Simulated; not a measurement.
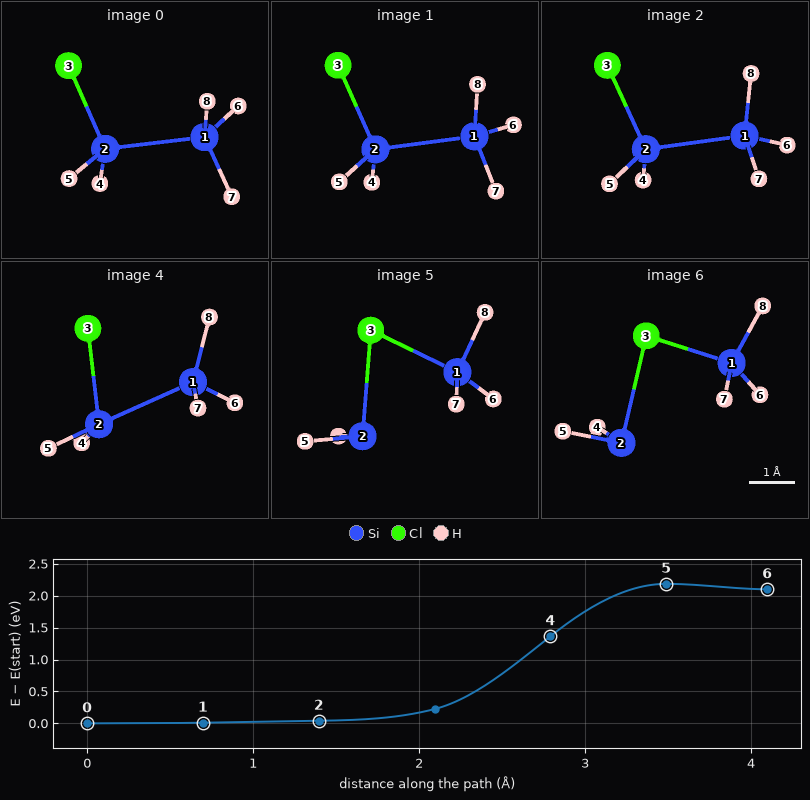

A search for the minimum-energy path of Si2H5Cl by the nudged elastic band. Images are numbered from 0 (start) to 6 (end). A ball-and-stick model, seen at a tilt.

These are results of RKS PBE0-D4/def2-SVP, not measurements. Settings: 5 movable images; climbing image.

> Describe the mechanism and the energy profile.

Breaking: Si1–Si2 (2.34 → 2.69 at the top → 3.19 Å). Forming: Si1–Cl3 (3.58 → 2.24 at the top → 2.10 Å). The highest point, image 5, lies 2.19 eV above the start and 0.09 eV above the end; the end is at +2.10 eV relative to the start. The band converged in 12 iterations. The largest component of the band force went from 1.5 to 0.021 eV/Å. The climbing image converged on the top of the path. Its curvatures weren't checked. The largest force component is 0.28 eV/Å at the start and 0.37 eV/Å at the end; unless such forces sit on atoms held in place, that end is no minimum, and the barrier measured from it can be far off.

Cost: the run behind this (8 atoms in its input) took 1.9 min (wall time) on 2 threads of Arm Neoverse V1. Launch command: `dft run in.yaml --threads 2 --pin off --events-out ev --progress --plain --max-ram 4352MiB`. The host was shared, so the time is rough. The program was a development build.
